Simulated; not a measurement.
**C$_{4}$H$_{4}$O (SMILES C=C1C=C1O): density, localisation and related maps**

```xyz
9

C     0.5425    0.3493   -1.5174
C     0.2157   -0.1518   -0.3311
C     0.1978   -1.2082    0.6580
C    -0.3882   -0.0690    0.9502
O    -1.0637    0.6263    1.8420
H     0.2605    1.3577   -1.7899
H     1.0972   -0.2385   -2.2362
H     0.4798   -2.2118    0.9258
H    -1.2531    1.4996    1.4815
```

Geometry: PBE0-D4/def2-TZVP.

Computed with RKS PBE0-D4/def2-TZVPP.

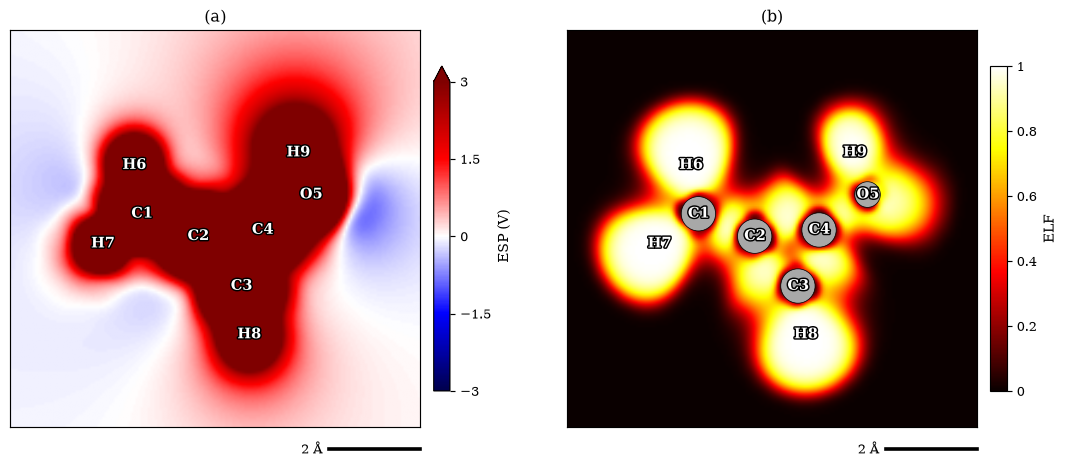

Figure 1. (a) molecular electrostatic potential; (b) electron localisation function on the molecular plane. Grey discs cover the atomic cores in the ELF map.

Question: What does the map show?

Answer: Atoms in the plane: C, O and H. C–C (1.31 Å): the ELF peaks at about 0.85 between the atoms: a multiple bond. C–O (1.32 Å): the ELF peaks at about 0.90 between the atoms; a shared but strongly polarised pair. O–H (0.96 Å): the ELF climbs to about 1 towards the hydrogen, as it does in any bond to H: a covalent bond by its length. C–C (1.42 Å): the ELF peaks at about 0.85 between the atoms, as expected for a covalent bond. C–H (1.08 Å): the ELF climbs to about 1 towards the hydrogen: an ordinary covalent bond to hydrogen. The ELF also peaks beside O5, away from the bonds: lone-pair regions. In this plane, outside the dense part of the molecule, the potential is most negative (−0.8 V) near O5.

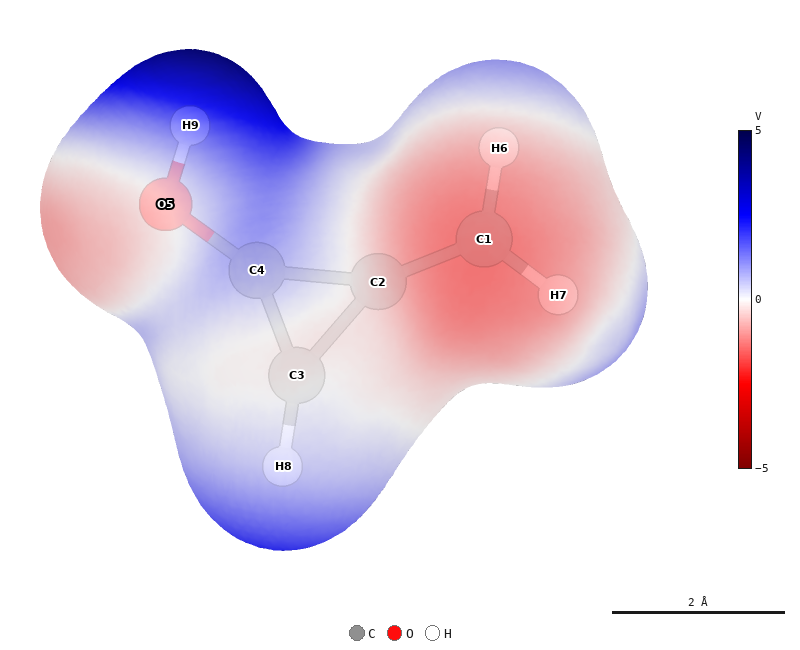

Figure 2. The electrostatic potential painted on the density surface at 0.004 e/bohr³, seen across its widest extent; red is negative and blue positive.

Question: Describe the electrostatic potential map.

Answer: The most negative region (about −1.4 V) lies over the π face of C1, the most positive (about +4.2 V) over H9.

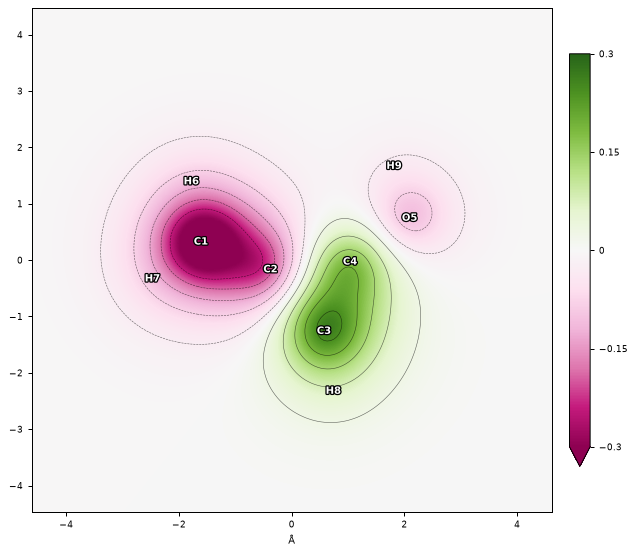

Figure 3. The HOMO on a plane 0.8 Å above the molecular plane (values in Å⁻³ᐟ²; the overall sign is arbitrary).

Question: What is the character of this orbital?

Answer: It lies mainly on C1 (about 45 %), C2 (about 20 %), C3 (about 15 %) and C4 (about 10 %); it changes sign across the molecular plane (π type); π-bonding across C1–C2 and C3–C4; π-antibonding (a node) across C2–C3 and C2–C4. Its energy is −5.76 eV.

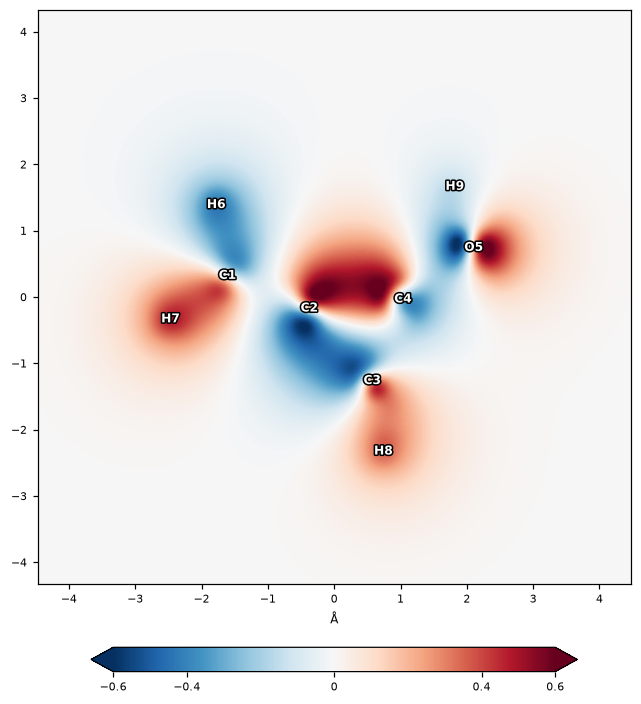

Figure 4. The HOMO−1 on the molecular plane (values in Å⁻³ᐟ²; the overall sign is arbitrary).

Question: Where does this orbital lie, and at what energy?

Answer: Its weight (Hirshfeld) is mainly on C2 (about 25 %), C4 (about 15 %), C3 (about 15 %), C1 (about 15 %), O5 (about 10 %) and H7 (about 10 %); it is symmetric in the molecular plane (an in-plane orbital: σ, lone-pair or in-plane π type). Its energy is −8.71 eV.

Run time: the PBE0-D4/def2-TZVPP single point behind this (9 atoms in its input) needed 2.4 s on 2 threads of Arm Neoverse V2. The command was `dft run in.yaml --threads 2 --pin off --events-out ev --progress --plain --max-ram 4352MiB`. The host was shared, so the time is rough. The program was a development build.
